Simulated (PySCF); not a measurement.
Excited-state calculation of C7H7N

The run: excited-state calculation of C7H7N, SMILES C=Cc1ccccn1. Method and program: TDDFT CAM-B3LYP/def2-SVPD, vertical, IEF-PCM chloroform (non-equilibrium linear response), core orbitals frozen in the response (PySCF 2.14.0).

The geometry comes from this level: PBE0-D3(BJ)/def2-SVP. It belongs to a series of runs on one base structure; here: solvent chloroform.

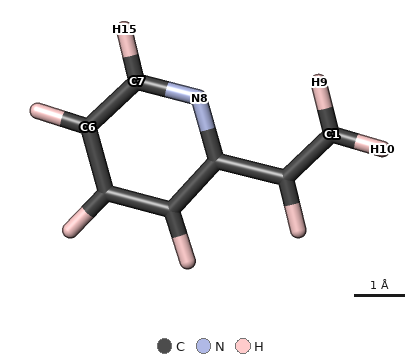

Fig. 1: The structure (stick view, seen at an oblique angle; atoms are numbered from 1 in the order of the input).

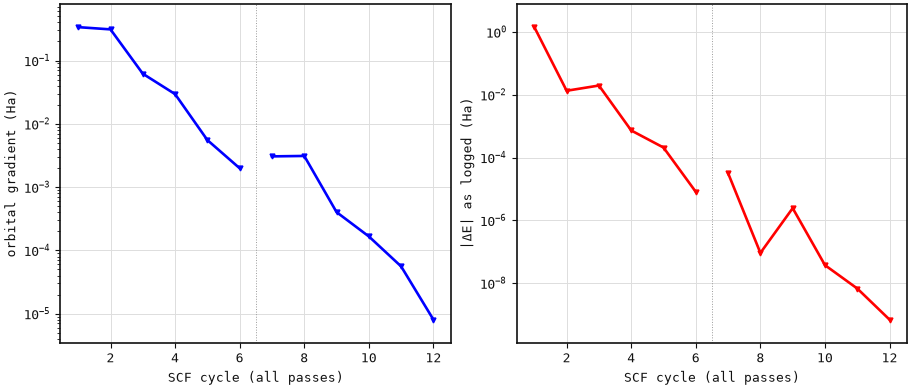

Fig. 2: Convergence of the self-consistent field: orbital gradient and size of the energy change against the SCF cycle. The dotted line marks the change from a coarse to the final integration grid. The first 6 cycles use a coarse grid, the final grid takes over at cycle 7, and the field converges after 12 cycles in all.

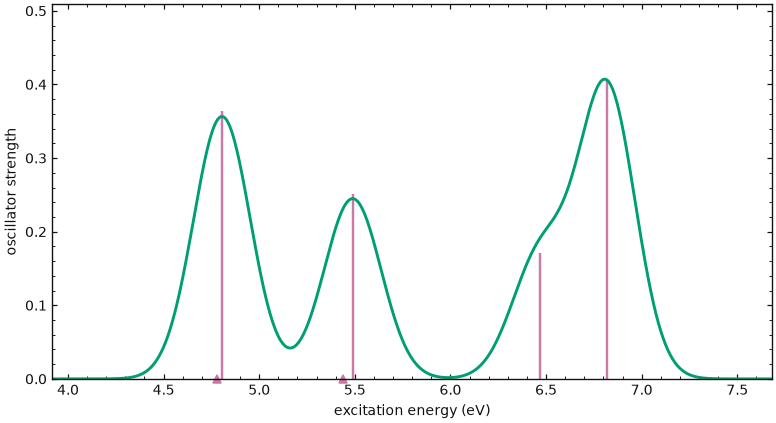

Fig. 3: Computed excitations as sticks (degenerate states added up, dark ones marked on the axis), with a Gaussian envelope of 0.35 eV full width at half maximum, scaled to the tallest. Of the 6 states the lowest lies at 4.78 eV (f = 0.003); the strongest line is at 6.82 eV, or 182 nm (f = 0.407).

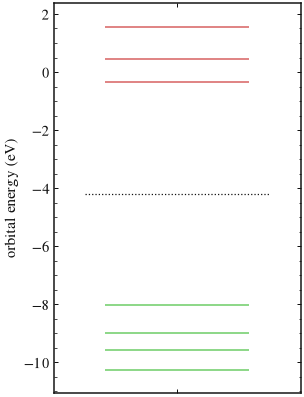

Fig. 4: Orbital energies near the frontier; the dotted line parts filled from empty levels, and levels within 0.02 eV of each other stand side by side. Highest filled −8.03 eV, lowest empty −0.36 eV, 7.67 eV apart.

These pictures come from the run below.

### Input file
```
{"job": {"kind": "uv", "xc": "CAM-B3LYP", "basis": "def2-SVPD", "solvent": "chloroform", "nstates": 6, "ntriplets": 0}, "charge": 0, "multiplicity": 1}
C      2.853316     0.095070     0.434210
C      1.824639    -0.688514     0.095167
C      0.430405    -0.226110     0.029629
C     -0.591601    -1.116695    -0.332720
C     -1.903718    -0.657919    -0.387141
C     -2.159712     0.674785    -0.079636
C     -1.076100     1.485328     0.269707
N      0.175075     1.055891     0.323901
H      2.681191     1.145689     0.682762
H      3.874346    -0.290878     0.470555
H      1.991889    -1.741577    -0.154080
H     -0.350185    -2.156076    -0.566762
H     -2.716050    -1.333566    -0.666408
H     -3.171565     1.083868    -0.107651
H     -1.239703     2.541009     0.518276
```

The first line tells a small driver script what to run in PySCF; the rest is the geometry in Å.

Command:
```bash
OMP_NUM_THREADS=1 python <driver script> task.json out
```

### The program's output
```
coarse grid: 13008 points
cycle   1  E = -325.1884985887  dE =  1.420e+00  |g| = 3.372e-01  |ddm| = 1.006e+01
cycle   2  E = -325.2018748494  dE = -1.338e-02  |g| = 3.108e-01  |ddm| = 1.989e+00
cycle   3  E = -325.2214905884  dE = -1.962e-02  |g| = 6.195e-02  |ddm| = 1.036e+00
cycle   4  E = -325.2222173866  dE = -7.268e-04  |g| = 2.948e-02  |ddm| = 2.444e-01
cycle   5  E = -325.2224249547  dE = -2.076e-04  |g| = 5.537e-03  |ddm| = 1.052e-01
cycle   6  E = -325.2224330008  dE = -8.046e-06  |g| = 1.986e-03  |ddm| = 2.070e-02
final grid: 127056 points
cycle   7  E = -325.2865565439  dE = -3.159e-05  |g| = 3.059e-03  |ddm| = 1.654e-01
cycle   8  E = -325.2865566353  dE = -9.143e-08  |g| = 3.108e-03  |ddm| = 1.632e-02
cycle   9  E = -325.2865590708  dE = -2.436e-06  |g| = 4.025e-04  |ddm| = 7.682e-03
cycle  10  E = -325.2865591080  dE = -3.724e-08  |g| = 1.662e-04  |ddm| = 1.323e-03
cycle  11  E = -325.2865591148  dE = -6.721e-09  |g| = 5.580e-05  |ddm| = 8.163e-04
cycle  12  E = -325.2865591155  dE = -6.855e-10  |g| = 8.043e-06  |ddm| = 1.634e-04
converged SCF energy = -325.2865591155

Static polarisability (au): isotropic 116.597, principal 64.058 118.644 167.091

Singlet excitations
state   eV       nm        f      main configurations
  1   4.7810    259.3   0.00285   H-1->L 0.94
  2   4.8052    258.0   0.36413   H->L 0.86
  3   5.4371    228.0   0.00122   H-1->L+1 0.94
  4   5.4887    225.9   0.25095   H->L+1 0.65, H-2->L 0.21, H->L 0.11
  5   6.4695    191.6   0.17127   H-2->L 0.61, H->L+1 0.25
  6   6.8174    181.9   0.40716   H-2->L+1 0.53, H-3->L 0.30, H-2->L 0.10
```

### Summary

```tsv
quantity	value
outcome	converged
total energy	−325.286559 hartree
HOMO	−8.03 eV
LUMO	−0.36 eV
dipole moment	2.59 D
mean polarisability	116.60 a.u.
lowest excitation	4.78 eV
hardware	1 CPU thread, shared host
wall time	1.7 min
peak memory	1.1 GiB
```
